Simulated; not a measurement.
Below: the electronic bands of In2Te2 monolayer.

Method: plane-wave DFT, PBE-D3(BJ), built-in PAW. Settings: cutoff 420 eV, 12×12×1 k-mesh, smearing width 0.02585 eV, 1 layers, stack In2Te2 monolayer. The program's warnings: xc potential rough in thin density. Semilocal functionals give gaps that are too small, and excitons are not included. Spin-orbit coupling is left out, which matters for the bands of elements this heavy.

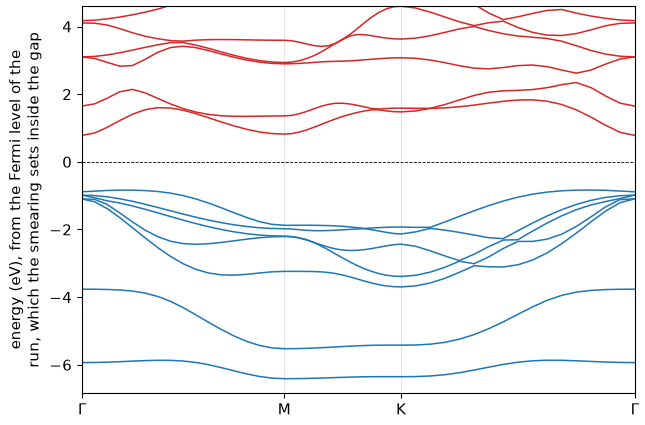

Electronic bands along the path; lines of filled and empty bands in two colours.

Describe the result.

The 58 valence electrons fill 29 bands exactly, which allows a gap. On this path the gap is indirect, 1.62 eV, with the valence top between K and Γ and the conduction bottom at Γ. The least direct gap is 1.67 eV.

Wall times in the study that this comes from, which may hold more runs than are used here (PBE-D3(BJ), InTe, 4 atoms, k-mesh 12×12×1, cutoff 420 eV), all on 2 threads of Arm Neoverse V1, shared host:

| run | runs | wall time |
| --- | --- | --- |
| cell relaxation | 1 | 3 min |
| SCF, bands and DOS | 1 | 30 s |
| SCF and bands | 2 | 31 s each |

[Hosts, paths, dates, database ids (printed as entryN), source tags and the programs' standing remarks are cut or masked in the printed files.]

[Maps of the electrostatic potential energy from the program leave out the sawtooth potential of an applied field or a dipole correction, so their vacuum need not be flat; planar profiles and work functions include it.]
